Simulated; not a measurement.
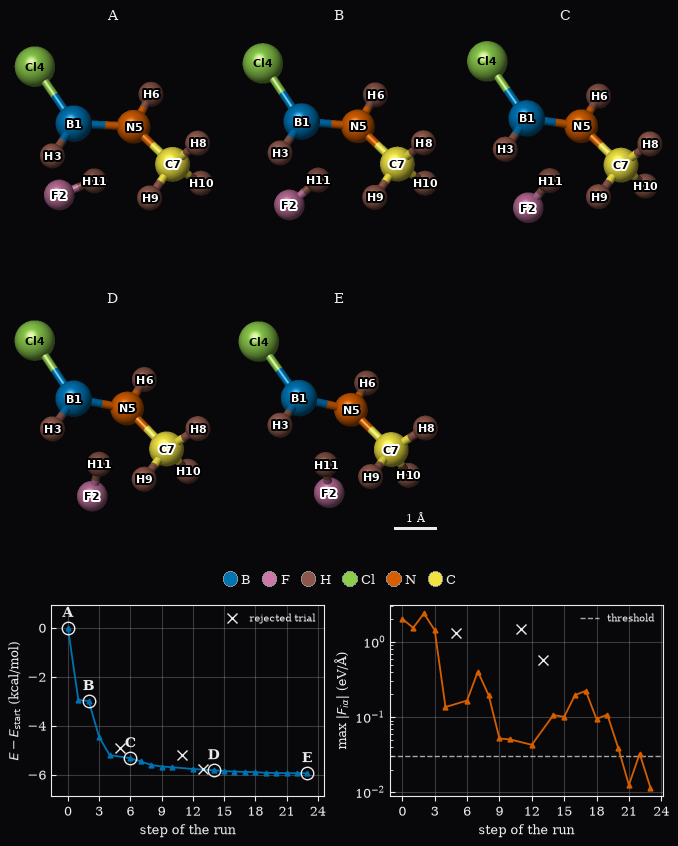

Frames of a relaxation of CH6BClFN, marked on the history of the run. The picture is a ball-and-stick view, seen at a tilt.

The run was meant to prepare an end point of a later path (reaction) calculation, from a guessed geometry; whether the relaxed structure still is that end point isn't judged here.

These are results of an electronic-structure code, RHF/cc-pVDZ, not measurements.

Input file:
```yaml
crystal:
  periodic: [false, false, false]
  atoms:
    - { symbol: B, position_ang: [0.029149, -0.658568, -0.117917] }
    - { symbol: F, position_ang: [-0.453628, 0.993188, 1.741422] }
    - { symbol: H, position_ang: [1.149817, -0.274899, -0.086782] }
    - { symbol: Cl, position_ang: [-1.09089, -0.05702, -1.366799] }
    - { symbol: "N", position_ang: [-0.452573, -1.701906, 0.794842] }
    - { symbol: H, position_ang: [-1.343299, -2.115792, 0.603622] }
    - { symbol: C, position_ang: [0.4003, -2.455269, 1.696065] }
    - { symbol: H, position_ang: [0.622579, -3.454016, 1.312664] }
    - { symbol: H, position_ang: [1.342029, -1.926366, 1.832333] }
    - { symbol: H, position_ang: [-0.067475, -2.565667, 2.677987] }
    - { symbol: H, position_ang: [-0.85471, 0.201115, 1.942463] }
basis:
  gaussian: { orbitals: cc-pVDZ }
hamiltonian:
  xc: hf
relax:
  f_tol: 0.03
  max_steps: 50
output:
  orbitals: {}
```

Command:
```bash
dft run input.yaml --threads 2 --pin off --max-ram 3072MiB --backend cpu --events-out ev --progress --plain --runs-dir out
```

Q: What happens along the run?

A: The energy falls by 5.93 kcal/mol in 20 accepted moves (23 points after the start). The largest force component goes from 2 to 0.011 eV/Å. The line search rejected the trial steps at points 5, 11, 13 of the run, counted from 0. The largest move after the best rigid fit is that of F2, 1.25 Å. By element the largest moves are F 1.25 Å, H 0.54 Å, Cl 0.36 Å, B 0.35 Å, N 0.21 Å, C 0.20 Å. Among the contacts that change: B1–N5 1.468 → 1.391 Å, B1–H3 1.185 → 1.191 Å, B1–Cl4 1.782 → 1.788 Å, N5–C7 1.452 → 1.457 Å. The run took 55 s on 2 threads of Arm Neoverse V1 (shared host), peak memory 0.21 GiB. From step 0 to 2: F2 moves most (0.38 Å), energy −2.99 kcal/mol. From step 2 to 6: F2 moves most (0.31 Å), energy −2.33 kcal/mol. From step 6 to 14: F2 moves most (0.39 Å), energy −0.49 kcal/mol. From step 14 to 23: F2 moves most (0.32 Å), energy −0.12 kcal/mol.

| step | E − E(0), kcal/mol | largest force component, eV/Å | note |
| --- | --- | --- | --- |
| 0 | 0.00 | 2.0386 |  |
| 1 | -2.94 | 1.5438 |  |
| 2 | -2.99 | 2.3972 |  |
| 3 | -4.46 | 1.4393 |  |
| 4 | -5.19 | 0.1359 |  |
| 5 | -4.90 | 1.3277 | rejected |
| 6 | -5.32 | 0.1659 |  |
| 7 | -5.45 | 0.4039 |  |
| 8 | -5.60 | 0.1957 |  |
| 9 | -5.66 | 0.0519 |  |
| 10 | -5.69 | 0.0503 |  |
| 11 | -5.18 | 1.4847 | rejected |
| 12 | -5.76 | 0.0427 |  |
| 13 | -5.74 | 0.5779 | rejected |
| 14 | -5.81 | 0.1064 |  |
| 15 | -5.84 | 0.1007 |  |
| 16 | -5.87 | 0.1958 |  |
| 17 | -5.88 | 0.2236 |  |
| 18 | -5.89 | 0.0939 |  |
| 19 | -5.92 | 0.1079 |  |
| 20 | -5.93 | 0.0392 |  |
| 21 | -5.93 | 0.0125 |  |
| 22 | -5.93 | 0.0325 |  |
| 23 | -5.93 | 0.0114 |  |

Limits of the set-up: the start holds two separate molecules, 2.3 Å apart at their closest, whose relative position is a soft coordinate and is computed without a dispersion correction; Hartree-Fock leaves out electron correlation.
